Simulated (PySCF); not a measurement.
# C2H10BNSi: core binding energies at several levels of theory

How much do the core binding energies of C2H10BNSi (`C[SiH](C)BN`) depend on the level of theory, and what does each level cost?

The runs use PySCF 2.14.0, with density-fitted response routines of our own; the level of theory stands in each step. All values are computed, except where a source is named. Atoms count from 0, in the outputs and in this text.

## Step 1: The molecule as given

15 atoms, charge 0, multiplicity 1; geometry from: GFN2-xTB. The atoms were then displaced at random by about 0.01 Å, so the start is not that level's minimum.

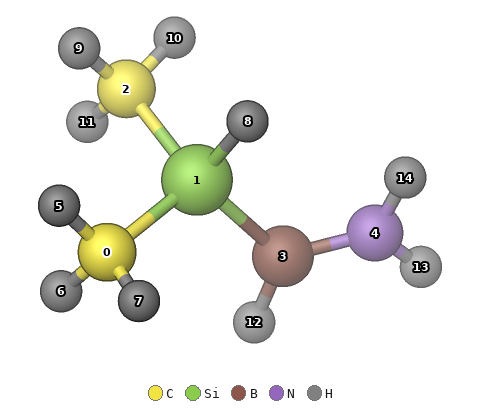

The starting geometry (carbon yellow, silicon green, boron brown, nitrogen purple, hydrogen grey), atoms numbered.

## Step 2: Geometry optimisation at PBE0-D3(BJ)/def2-SVP

The job: settings as JSON, then the geometry in Å.

```
{"job": {"xc": "PBE0", "basis": "def2-SVP", "d3": "d3bj", "grid": 1, "shake": 0.01, "kind": "geom"}, "charge": 0, "multiplicity": 1}
C     -1.804580    -1.003420    -0.296620
Si    -0.277480    -0.075710     0.349750
C     -0.658770     1.799210     0.158640
B      1.436130    -0.582170    -0.550460
N      2.573930    -0.684130     0.163610
H     -2.730280    -0.641060     0.202950
H     -1.953480    -0.802800    -1.363640
H     -1.730630    -2.046400    -0.163870
H     -0.281070    -0.301650     1.843770
H     -1.590240     2.069540     0.630080
H      0.124340     2.399180     0.649510
H     -0.674880     2.093050    -0.872380
H      1.465140    -0.801570    -1.708620
H      3.454200    -0.917730    -0.216030
H      2.632370    -0.521730     1.166070
```

On the command line:

```
OMP_NUM_THREADS=1 python probes_run.py task.json out
```

The driver reads the jobs from task.json and runs them one after another.

Log:

```text
step   0  E = -450.84586954  max force = 0.036620
step   1  E = -450.85270144  max force = 0.007896
step   2  E = -450.85300368  max force = 0.001950
step   3  E = -450.85307077  max force = 0.001060
step   4  E = -450.85312252  max force = 0.001464
step   5  E = -450.85319765  max force = 0.001520
step   6  E = -450.85327313  max force = 0.001297
step   7  E = -450.85333926  max force = 0.000868
step   8  E = -450.85336580  max force = 0.000462
step   9  E = -450.85337489  max force = 0.000289
optimisation converged
```

It took 58 s on 1 thread of Arm Neoverse V1, shared host; peak memory 0.53 GiB.

Along the way:

```tsv
step	energy from step 0 (eV)	largest force component (eV/Å)
0	0.0000	1.8831
1	-0.1859	0.4060
2	-0.1941	0.1003
3	-0.1960	0.0545
4	-0.1974	0.0753
5	-0.1994	0.0782
6	-0.2015	0.0667
7	-0.2033	0.0446
8	-0.2040	0.0238
9	-0.2042	0.0149
```

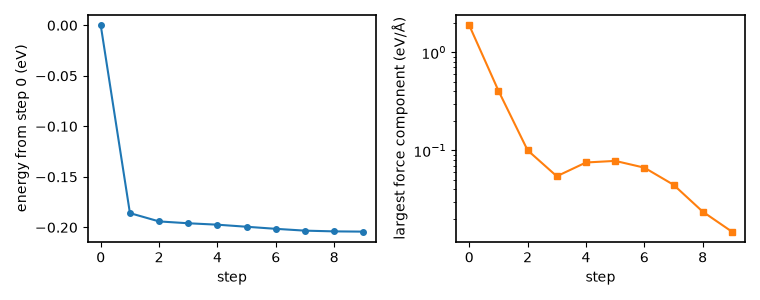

Energy and force, step by step.

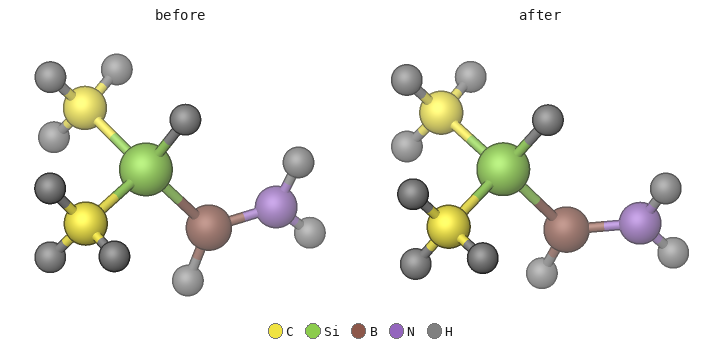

The geometry before (left) and after (right).

Close pairs (by a distance rule), those that changed most:

```tsv
bond	before (Å)	after (Å)	change (Å)
C0–H7	1.054	1.101	+0.047
B3–N4	1.347	1.390	+0.043
B3–H12	1.179	1.216	+0.037
Si1–C2	1.923	1.892	-0.031
C2–H11	1.072	1.102	+0.030
N4–H13	0.987	1.013	+0.026
C2–H9	1.078	1.102	+0.023
Si1–B3	2.001	2.023	+0.022
```

The final coordinates are the input of the step that follows.

```tsv
at the end point	value
point group (found at 0.08 Å tolerance)	Cs
rotational constants (GHz, main isotopes)	5.172, 2.246, 1.774
dipole moment (D)	1.87
```

## Step 3: X-ray photoelectron lines: SCAN, X2C

The job: settings as JSON, then the geometry in Å.

```
{"job": {"kind": "xps"}, "charge": 0, "multiplicity": 1}
C     -1.634685    -0.926993    -0.219974
Si    -0.178584     0.102782     0.411708
C     -0.557794     1.935033     0.132164
B      1.538214    -0.438461    -0.510892
N      2.621003    -0.939352     0.202090
H     -2.577243    -0.619397     0.260023
H     -1.749811    -0.800912    -1.308320
H     -1.486233    -1.999373    -0.019182
H     -0.057821    -0.124713     1.898972
H     -1.494202     2.225724     0.634162
H      0.248246     2.578758     0.516933
H     -0.670553     2.143365    -0.943769
H      1.665317    -0.342571    -1.716177
H      3.492509    -1.221936    -0.230418
H      2.614483    -1.058071     1.208057
```

Level: delta-SCF UKS SCAN, pcX-2 on the ionised atom, pcseg-1 elsewhere, spin-free X2C.

Log:

```text
ground state, core basis on atom 0 (C), 155 functions
  cycle   1  E = -451.77128928  |g| = 6.29e-01
  cycle   2  E = -451.69375790  |g| = 8.22e-01
  cycle   3  E = -451.87372527  |g| = 7.86e-02
  cycle   4  E = -451.87518219  |g| = 3.96e-02
  cycle   5  E = -451.87556813  |g| = 1.22e-02
  cycle   6  E = -451.87560463  |g| = 3.88e-03
  cycle   7  E = -451.87560856  |g| = 1.11e-03
  cycle   8  E = -451.87560936  |g| = 2.80e-04
  E(ground) = -451.91615728 Eh
hole in C 1s of atom 0
  cycle   1  E = -440.65852247  |g| = 1.50e+00
  cycle   2  E = -440.09859442  |g| = 1.73e+00
  cycle   3  E = -441.18869568  |g| = 3.11e-01
  cycle   4  E = -441.22053775  |g| = 1.32e-01
  cycle   5  E = -441.22759904  |g| = 5.95e-02
  cycle   6  E = -441.22912392  |g| = 1.77e-02
  cycle   7  E = -441.22927907  |g| = 6.51e-03
  cycle   8  E = -441.22930395  |g| = 2.06e-03
  cycle   9  E = -441.22930785  |g| = 7.69e-04
  cycle  10  E = -441.22930831  |g| = 3.76e-04
  E(ion) = -441.26865451 Eh   <S^2> = 0.7674   hole on atom = 1.000   binding energy = 289.733 eV
ground state, core basis on atom 1 (Si), 166 functions
  cycle   1  E = -451.97077272  |g| = 2.87e-01
  cycle   2  E = -451.97079277  |g| = 3.68e-02
  cycle   3  E = -451.97069663  |g| = 3.37e-02
  cycle   4  E = -451.97093388  |g| = 9.80e-03
  cycle   5  E = -451.97095709  |g| = 1.98e-03
  cycle   6  E = -451.97095786  |g| = 2.76e-04
  E(ground) = -451.97014797 Eh
hole in Si 1s of atom 1
  cycle   1  E = -383.08456332  |g| = 4.35e+00
  cycle   2  E = -383.19473875  |g| = 2.14e+00
  cycle   3  E = -383.78104715  |g| = 7.83e-01
  cycle   4  E = -384.07801777  |g| = 3.72e-01
  cycle   5  E = -384.13561522  |g| = 1.76e-01
  cycle   6  E = -384.15129105  |g| = 2.57e-02
  cycle   7  E = -384.15148670  |g| = 1.45e-02
  cycle   8  E = -384.15159272  |g| = 5.14e-03
  cycle   9  E = -384.15160870  |g| = 6.36e-04
  cycle  10  E = -384.15160830  |g| = 1.89e-04
  E(ion) = -384.15846407 Eh   <S^2> = 0.7522   hole on atom = 1.000   binding energy = 1845.250 eV
hole in Si 2p of atom 1
  cycle   1  E = -447.74408358  |g| = 1.24e+00
  cycle   2  E = -447.57697547  |g| = 1.14e+00
  cycle   3  E = -448.01858976  |g| = 3.16e-01
  cycle   4  E = -448.06422612  |g| = 1.56e-01
  cycle   5  E = -448.07443208  |g| = 5.46e-02
  cycle   6  E = -448.07606687  |g| = 1.03e-02
  cycle   7  E = -448.07611169  |g| = 5.06e-03
  cycle   8  E = -448.07612623  |g| = 7.86e-04
  cycle   9  E = -448.07612723  |g| = 3.57e-04
  E(ion) = -448.08663097 Eh   <S^2> = 0.7523   hole on atom = 1.002   binding energy = 105.676 eV
  2p3/2 = 105.488 eV   2p1/2 = 106.112 eV
ground state, core basis on atom 3 (B), 155 functions
  cycle   1  E = -451.86886014  |g| = 5.12e-02
  cycle   2  E = -451.86872190  |g| = 3.45e-02
  cycle   3  E = -451.86893424  |g| = 2.30e-02
  cycle   4  E = -451.86906986  |g| = 6.67e-03
  cycle   5  E = -451.86907887  |g| = 7.65e-04
  cycle   6  E = -451.86907860  |g| = 2.44e-04
  E(ground) = -451.91091600 Eh
hole in B 1s of atom 3
  cycle   1  E = -444.28073080  |g| = 1.17e+00
  cycle   2  E = -442.37499173  |g| = 1.87e+00
  cycle   3  E = -444.47462676  |g| = 5.88e-01
  cycle   4  E = -444.62751809  |g| = 3.72e-01
  cycle   5  E = -444.68596082  |g| = 1.67e-01
  cycle   6  E = -444.69906982  |g| = 4.45e-02
  cycle   7  E = -444.70020350  |g| = 1.15e-02
  cycle   8  E = -444.70038042  |g| = 7.51e-03
  cycle   9  E = -444.70048232  |g| = 4.80e-03
  cycle  10  E = -444.70055029  |g| = 2.86e-03
  cycle  11  E = -444.70058318  |g| = 1.41e-03
  cycle  12  E = -444.70058653  |g| = 7.79e-04
  cycle  13  E = -444.70058790  |g| = 4.42e-04
  E(ion) = -444.74244720 Eh   <S^2> = 0.8267   hole on atom = 1.000   binding energy = 195.064 eV
ground state, core basis on atom 4 (N), 155 functions
  cycle   1  E = -451.88870128  |g| = 7.22e-02
  cycle   2  E = -451.88869743  |g| = 1.04e-02
  cycle   3  E = -451.88868467  |g| = 1.21e-02
  cycle   4  E = -451.88873317  |g| = 1.41e-03
  cycle   5  E = -451.88873215  |g| = 2.67e-04
  E(ground) = -451.92728231 Eh
hole in N 1s of atom 4
  cycle   1  E = -436.29288112  |g| = 1.86e+00
  cycle   2  E = -435.36353266  |g| = 2.15e+00
  cycle   3  E = -436.88817340  |g| = 4.48e-01
  cycle   4  E = -436.92813873  |g| = 3.15e-01
  cycle   5  E = -436.99213088  |g| = 6.51e-02
  cycle   6  E = -436.99427055  |g| = 1.37e-02
  cycle   7  E = -436.99439542  |g| = 4.18e-03
  cycle   8  E = -436.99440800  |g| = 9.19e-04
  cycle   9  E = -436.99441034  |g| = 4.57e-04
  E(ion) = -437.03211174 Eh   <S^2> = 0.7644   hole on atom = 1.000   binding energy = 405.318 eV
```

Run time: 38 s. Hardware: 1 thread of Arm Neoverse V1, shared host; peak memory 0.58 GiB.

Binding energies by hole, beside the orbital energy of the ground state; the difference holds orbital relaxation and, for a density functional, its self-interaction error:

```tsv
hole	stands for	environment	ΔSCF (eV; 2p as the shell's mean)	−ε (eV)	⟨S²⟩
C1s on C0	C0, C2	methyl carbon bonded to Si	289.73	272.9	0.767
Si1s on Si1	Si1	silicon bonded to 2 C, B, H	1845.25	1792.3	0.752
Si2p on Si1	Si1	silicon bonded to 2 C, B, H	105.70	95.1	0.752
B1s on B3	B3	boron bonded to N, Si, H	195.06	179.6	0.827
N1s on N4	N4	nitrogen bonded to B, 2 H	405.32	386.2	0.764
```

Each hole run stands for the others of its class of like atoms.

With the spin-orbit splitting: Si1 2p3/2 105.49, 2p1/2 106.11 eV. The table gives each 2p level as the mean over the whole 2p shell (two parts 2p3/2, one part 2p1/2), which differs a little from the single hole in the log.

## Step 4: X-ray photoelectron lines: B3LYP, X2C

Settings changed since step 3:

```diff
@@ -1,2 +1,2 @@
-{"job": {"kind": "xps"}, "charge": 0, "multiplicity": 1}
+{"job": {"kind": "xps", "xc": "B3LYP"}, "charge": 0, "multiplicity": 1}
 C     -1.634685    -0.926993    -0.219974
```

Level: delta-SCF UKS B3LYP, pcX-2 on the ionised atom, pcseg-1 elsewhere, spin-free X2C.

Log:

```text
ground state, core basis on atom 0 (C), 155 functions
  cycle   1  E = -451.92704131  |g| = 5.38e-01
  cycle   2  E = -451.89311407  |g| = 6.55e-01
  cycle   3  E = -452.00185486  |g| = 6.09e-02
  cycle   4  E = -452.00265201  |g| = 3.08e-02
  cycle   5  E = -452.00287207  |g| = 8.04e-03
  cycle   6  E = -452.00288931  |g| = 1.59e-03
  cycle   7  E = -452.00288959  |g| = 2.71e-04
  E(ground) = -452.00280762 Eh
hole in C 1s of atom 0
  cycle   1  E = -440.79002598  |g| = 1.51e+00
  cycle   2  E = -440.34913689  |g| = 1.67e+00
  cycle   3  E = -441.32696095  |g| = 2.49e-01
  cycle   4  E = -441.35023342  |g| = 7.58e-02
  cycle   5  E = -441.35254870  |g| = 3.12e-02
  cycle   6  E = -441.35296783  |g| = 7.83e-03
  cycle   7  E = -441.35299929  |g| = 2.43e-03
  cycle   8  E = -441.35300371  |g| = 9.61e-04
  cycle   9  E = -441.35300474  |g| = 3.90e-04
  E(ion) = -441.35287786 Eh   <S^2> = 0.7598   hole on atom = 1.000   binding energy = 289.799 eV
ground state, core basis on atom 1 (Si), 166 functions
  cycle   1  E = -452.07032538  |g| = 1.63e-01
  cycle   2  E = -452.07042013  |g| = 3.28e-02
  cycle   3  E = -452.07046217  |g| = 1.75e-02
  cycle   4  E = -452.07050213  |g| = 4.16e-03
  cycle   5  E = -452.07050671  |g| = 9.16e-04
  cycle   6  E = -452.07050526  |g| = 7.30e-05
  E(ground) = -452.07062481 Eh
hole in Si 1s of atom 1
  cycle   1  E = -383.22197655  |g| = 4.39e+00
  cycle   2  E = -383.52206905  |g| = 2.03e+00
  cycle   3  E = -384.09322769  |g| = 6.29e-01
  cycle   4  E = -384.26787733  |g| = 2.79e-01
  cycle   5  E = -384.30176986  |g| = 1.17e-01
  cycle   6  E = -384.30805873  |g| = 1.13e-02
  cycle   7  E = -384.30809623  |g| = 7.05e-03
  cycle   8  E = -384.30812333  |g| = 5.10e-04
  cycle   9  E = -384.30812271  |g| = 1.60e-04
  E(ion) = -384.30821909 Eh   <S^2> = 0.7518   hole on atom = 1.000   binding energy = 1843.909 eV
hole in Si 2p of atom 1
  cycle   1  E = -447.85060331  |g| = 1.23e+00
  cycle   2  E = -447.81738526  |g| = 1.03e+00
  cycle   3  E = -448.16147171  |g| = 2.14e-01
  cycle   4  E = -448.18116177  |g| = 1.13e-01
  cycle   5  E = -448.18634590  |g| = 3.69e-02
  cycle   6  E = -448.18701942  |g| = 5.45e-03
  cycle   7  E = -448.18703543  |g| = 1.12e-03
  cycle   8  E = -448.18703682  |g| = 3.06e-04
  E(ion) = -448.18711860 Eh   <S^2> = 0.7523   hole on atom = 1.002   binding energy = 105.676 eV
  2p3/2 = 105.490 eV   2p1/2 = 106.110 eV
ground state, core basis on atom 3 (B), 155 functions
  cycle   1  E = -451.99825714  |g| = 3.42e-02
  cycle   2  E = -451.99827358  |g| = 1.32e-02
  cycle   3  E = -451.99829260  |g| = 1.12e-02
  cycle   4  E = -451.99832430  |g| = 2.87e-03
  cycle   5  E = -451.99832595  |g| = 2.35e-04
  E(ground) = -451.99817413 Eh
hole in B 1s of atom 3
  cycle   1  E = -444.39570318  |g| = 1.17e+00
  cycle   2  E = -442.72239351  |g| = 1.81e+00
  cycle   3  E = -444.63920459  |g| = 5.39e-01
  cycle   4  E = -444.77679402  |g| = 2.97e-01
  cycle   5  E = -444.81229674  |g| = 1.30e-01
  cycle   6  E = -444.81949974  |g| = 3.82e-02
  cycle   7  E = -444.82022945  |g| = 6.28e-03
  cycle   8  E = -444.82027428  |g| = 2.72e-03
  cycle   9  E = -444.82029107  |g| = 1.73e-03
  cycle  10  E = -444.82030417  |g| = 6.43e-04
  cycle  11  E = -444.82030601  |g| = 1.51e-04
  E(ion) = -444.82011983 Eh   <S^2> = 0.7722   hole on atom = 1.000   binding energy = 195.325 eV
ground state, core basis on atom 4 (N), 155 functions
  cycle   1  E = -452.01466280  |g| = 5.35e-02
  cycle   2  E = -452.01459187  |g| = 2.52e-02
  cycle   3  E = -452.01458894  |g| = 2.56e-02
  cycle   4  E = -452.01472319  |g| = 1.85e-03
  cycle   5  E = -452.01472442  |g| = 1.21e-04
  E(ground) = -452.01446520 Eh
hole in N 1s of atom 4
  cycle   1  E = -436.42777567  |g| = 1.87e+00
  cycle   2  E = -435.99374138  |g| = 1.95e+00
  cycle   3  E = -437.09162224  |g| = 2.84e-01
  cycle   4  E = -437.11482980  |g| = 1.09e-01
  cycle   5  E = -437.12123993  |g| = 2.80e-02
  cycle   6  E = -437.12163623  |g| = 4.17e-03
  cycle   7  E = -437.12164657  |g| = 1.43e-03
  cycle   8  E = -437.12164878  |g| = 3.58e-04
  E(ion) = -437.12143298 Eh   <S^2> = 0.7584   hole on atom = 1.000   binding energy = 405.260 eV
```

It took 41 s on 1 thread of Arm Neoverse V1, shared host; peak memory 0.65 GiB.

The holes in one table. −ε is the ground-state orbital energy:

```tsv
hole	stands for	environment	ΔSCF (eV; 2p as the shell's mean)	−ε (eV)	⟨S²⟩
C1s on C0	C0, C2	methyl carbon bonded to Si	289.80	276.2	0.760
Si1s on Si1	Si1	silicon bonded to 2 C, B, H	1843.91	1801.8	0.752
Si2p on Si1	Si1	silicon bonded to 2 C, B, H	105.70	97.7	0.752
B1s on B3	B3	boron bonded to N, Si, H	195.32	183.2	0.772
N1s on N4	N4	nitrogen bonded to B, 2 H	405.26	390.0	0.758
```

Each hole run stands for the others of its class of like atoms.

With the spin-orbit splitting: Si1 2p3/2 105.49, 2p1/2 106.11 eV. The table gives each 2p level as the mean over the whole 2p shell (two parts 2p3/2, one part 2p1/2), which differs a little from the single hole in the log.

## Step 5: X-ray photoelectron lines: PBE0, X2C

Settings changed since step 4:

```diff
@@ -1,2 +1,2 @@
-{"job": {"kind": "xps", "xc": "B3LYP"}, "charge": 0, "multiplicity": 1}
+{"job": {"kind": "xps", "xc": "PBE0"}, "charge": 0, "multiplicity": 1}
 C     -1.634685    -0.926993    -0.219974
```

With the program's defaults for keys left out, this is: delta-SCF UKS PBE0, pcX-2 on the ionised atom, pcseg-1 elsewhere, spin-free X2C.

Log:

```text
ground state, core basis on atom 0 (C), 155 functions
  cycle   1  E = -451.58378249  |g| = 4.64e-01
  cycle   2  E = -451.57517383  |g| = 5.07e-01
  cycle   3  E = -451.64032850  |g| = 4.49e-02
  cycle   4  E = -451.64074481  |g| = 2.41e-02
  cycle   5  E = -451.64088421  |g| = 5.96e-03
  cycle   6  E = -451.64089242  |g| = 1.32e-03
  cycle   7  E = -451.64089519  |g| = 2.06e-04
  E(ground) = -451.64088531 Eh
hole in C 1s of atom 0
  cycle   1  E = -440.44764273  |g| = 1.51e+00
  cycle   2  E = -440.13465860  |g| = 1.56e+00
  cycle   3  E = -440.98691250  |g| = 2.36e-01
  cycle   4  E = -441.00868537  |g| = 6.26e-02
  cycle   5  E = -441.01030031  |g| = 2.54e-02
  cycle   6  E = -441.01058390  |g| = 6.47e-03
  cycle   7  E = -441.01060683  |g| = 2.35e-03
  cycle   8  E = -441.01061141  |g| = 9.57e-04
  cycle   9  E = -441.01061270  |g| = 3.77e-04
  E(ion) = -441.01056307 Eh   <S^2> = 0.7629   hole on atom = 1.000   binding energy = 289.266 eV
ground state, core basis on atom 1 (Si), 166 functions
  cycle   1  E = -451.70796820  |g| = 2.08e-01
  cycle   2  E = -451.70802557  |g| = 2.46e-02
  cycle   3  E = -451.70803524  |g| = 1.77e-02
  cycle   4  E = -451.70809027  |g| = 3.77e-03
  cycle   5  E = -451.70809333  |g| = 5.74e-04
  cycle   6  E = -451.70809384  |g| = 1.25e-04
  E(ground) = -451.70822785 Eh
hole in Si 1s of atom 1
  cycle   1  E = -382.89060711  |g| = 4.39e+00
  cycle   2  E = -383.30713323  |g| = 1.90e+00
  cycle   3  E = -383.81151992  |g| = 5.53e-01
  cycle   4  E = -383.94830340  |g| = 2.30e-01
  cycle   5  E = -383.97218798  |g| = 8.97e-02
  cycle   6  E = -383.97584942  |g| = 8.38e-03
  cycle   7  E = -383.97587298  |g| = 4.86e-03
  cycle   8  E = -383.97588594  |g| = 4.23e-04
  E(ion) = -383.97601604 Eh   <S^2> = 0.7519   hole on atom = 1.000   binding energy = 1843.087 eV
hole in Si 2p of atom 1
  cycle   1  E = -447.50126010  |g| = 1.23e+00
  cycle   2  E = -447.52269833  |g| = 9.52e-01
  cycle   3  E = -447.81593950  |g| = 1.91e-01
  cycle   4  E = -447.83233376  |g| = 9.31e-02
  cycle   5  E = -447.83584553  |g| = 3.12e-02
  cycle   6  E = -447.83632465  |g| = 4.06e-03
  cycle   7  E = -447.83633306  |g| = 1.11e-03
  cycle   8  E = -447.83633356  |g| = 3.10e-04
  E(ion) = -447.83644736 Eh   <S^2> = 0.7528   hole on atom = 1.002   binding energy = 105.357 eV
  2p3/2 = 105.171 eV   2p1/2 = 105.788 eV
ground state, core basis on atom 3 (B), 155 functions
  cycle   1  E = -451.63597719  |g| = 4.52e-02
  cycle   2  E = -451.63599116  |g| = 8.64e-03
  cycle   3  E = -451.63598822  |g| = 9.44e-03
  cycle   4  E = -451.63601170  |g| = 1.56e-03
  cycle   5  E = -451.63601223  |g| = 1.68e-04
  E(ground) = -451.63593644 Eh
hole in B 1s of atom 3
  cycle   1  E = -444.05731293  |g| = 1.17e+00
  cycle   2  E = -442.63731080  |g| = 1.71e+00
  cycle   3  E = -444.32595475  |g| = 4.96e-01
  cycle   4  E = -444.44983826  |g| = 2.49e-01
  cycle   5  E = -444.47479291  |g| = 1.12e-01
  cycle   6  E = -444.48028276  |g| = 3.18e-02
  cycle   7  E = -444.48083548  |g| = 6.51e-03
  cycle   8  E = -444.48091593  |g| = 3.89e-03
  cycle   9  E = -444.48097206  |g| = 2.56e-03
  cycle  10  E = -444.48100678  |g| = 7.69e-04
  cycle  11  E = -444.48101087  |g| = 1.80e-04
  E(ion) = -444.48088429 Eh   <S^2> = 0.7909   hole on atom = 1.000   binding energy = 194.699 eV
ground state, core basis on atom 4 (N), 155 functions
  cycle   1  E = -451.65270081  |g| = 7.25e-02
  cycle   2  E = -451.65265244  |g| = 2.09e-02
  cycle   3  E = -451.65259713  |g| = 2.68e-02
  cycle   4  E = -451.65274291  |g| = 6.63e-04
  cycle   5  E = -451.65274319  |g| = 9.37e-05
  E(ground) = -451.65257239 Eh
hole in N 1s of atom 4
  cycle   1  E = -436.08195028  |g| = 1.87e+00
  cycle   2  E = -435.80113130  |g| = 1.82e+00
  cycle   3  E = -436.75402828  |g| = 2.56e-01
  cycle   4  E = -436.77424601  |g| = 7.64e-02
  cycle   5  E = -436.77726487  |g| = 2.23e-02
  cycle   6  E = -436.77752178  |g| = 3.37e-03
  cycle   7  E = -436.77752972  |g| = 1.43e-03
  cycle   8  E = -436.77753212  |g| = 3.78e-04
  E(ion) = -436.77739672 Eh   <S^2> = 0.7603   hole on atom = 1.000   binding energy = 404.774 eV
```

Wall time 39 s (1 thread of Arm Neoverse V1, shared host); peak memory 0.65 GiB.

The holes in one table. −ε is the ground-state orbital energy:

```tsv
hole	stands for	environment	ΔSCF (eV; 2p as the shell's mean)	−ε (eV)	⟨S²⟩
C1s on C0	C0, C2	methyl carbon bonded to Si	289.27	277.6	0.763
Si1s on Si1	Si1	silicon bonded to 2 C, B, H	1843.09	1805.6	0.752
Si2p on Si1	Si1	silicon bonded to 2 C, B, H	105.38	98.5	0.753
B1s on B3	B3	boron bonded to N, Si, H	194.70	184.1	0.791
N1s on N4	N4	nitrogen bonded to B, 2 H	404.77	391.8	0.760
```

Each hole run stands for the others of its class of like atoms.

With the spin-orbit splitting: Si1 2p3/2 105.17, 2p1/2 105.79 eV. The table gives each 2p level as the mean over the whole 2p shell (two parts 2p3/2, one part 2p1/2), which differs a little from the single hole in the log.

(Continued in part 2 of 3.)
